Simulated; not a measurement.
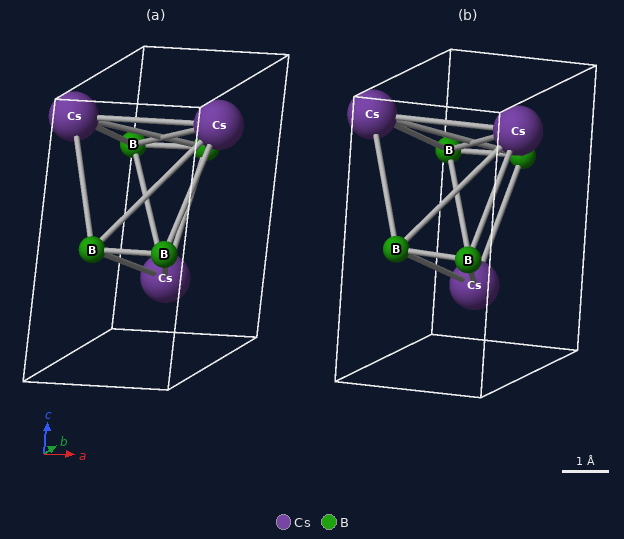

The structure of crystalline CsB2 (a generated structure, set up in P1) (coarse preliminary run) before (left) and after (right) a relaxation, at one scale.

Style: ball-and-stick. Shown: the cell of the calculation, slightly off an axis.

These are results of DFT PBE, scalar-relativistic, plane waves, PAW, not measurements.

Input file:
```yaml
crystal:
  lattice:
    - [-3.2977976456, -0.0561665437, -0.1394974378]
    - [-0.4058461024, -3.4045977546, 5.2659530906]
    - [-0.3485523109, 3.71036118, 5.0866265028]
  atoms:
    - { symbol: Cs, position: [0.0110677822, 0.2284992569, 0.8965570594] }
    - { symbol: Cs, position: [0.551519916, 0.6039367389, 0.2711115181] }
    - { symbol: B, position: [0.3529652977, 0.0308936266, 0.4720891004] }
    - { symbol: B, position: [0.1157245923, 0.8024810557, 0.6930922814] }
    - { symbol: B, position: [0.6155356232, 0.8066165979, 0.6965528946] }
    - { symbol: B, position: [0.8531867886, 0.0275727242, 0.470597146] }
basis:
  ecutwfc: 420
kpoints:
  mp_grid: { grid: [6, 4, 4] }
hamiltonian:
  xc: pbe
scf:
  occupations: { method: gaussian, width: 0.1 }
  lower_state_search: "off"
output:
  forces: true
  stress: true
  eigenvalues: true
relax:
  adjacent_minimum: "off"
  f_tol: 0.04
  max_steps: 70
  cell: { stress_tol: 0.4 }
```

Launched with:
```bash
dft run input.yaml --threads 1 --pin off --max-ram 2048MiB --backend cpu --events-out ev --progress --plain --runs-dir out
```

Summarise the run.

Answer. The energy falls by 4.8 meV per atom in 5 accepted moves (7 points after the start). The largest force component goes from 0.039 to 0.015 eV/Å. The pressure goes from 0.49 to −0.01 GPa. The line search rejected the trial step at point 5 of the run, counted from 0. The SCF was repeated once at an unchanged geometry on a basis and grid sized afresh for the cell, which shifted the energy by 0.8 meV per atom at most. The largest moves relative to the cell, 0.15 Å, are those of B4 and B5. B4 goes roughly along +a. Largest moves by element: B 0.15 Å, Cs 0.10 Å. The drawn cell changes as follows: a unchanged at 3.301 Å, b 6.284 → 6.307 Å (+0.4 %), c 6.306 → 6.333 Å (+0.4 %), α 68.9° → 71.1°, β 89.4° → 94.4°, γ 87.8° → 84.6°; the volume changes by +1.2 %. Near-neighbour distances that change, for instance: Cs2–B4 3.880 → 4.264 Å, Cs2–B5 4.573 → 4.196 Å, Cs1–B5 3.995 → 4.341 Å, Cs1–B4 4.395 → 4.075 Å. The space group, which depends on the tolerance, stays P1 (No. 1).

Time and hardware: the PBE cell relaxation behind this (6 atoms in its input) took 1.9 min of wall time on one thread of Arm Neoverse V1, with a peak memory of 0.41 GiB. The host was shared, so the time is rough. The program was a development build.
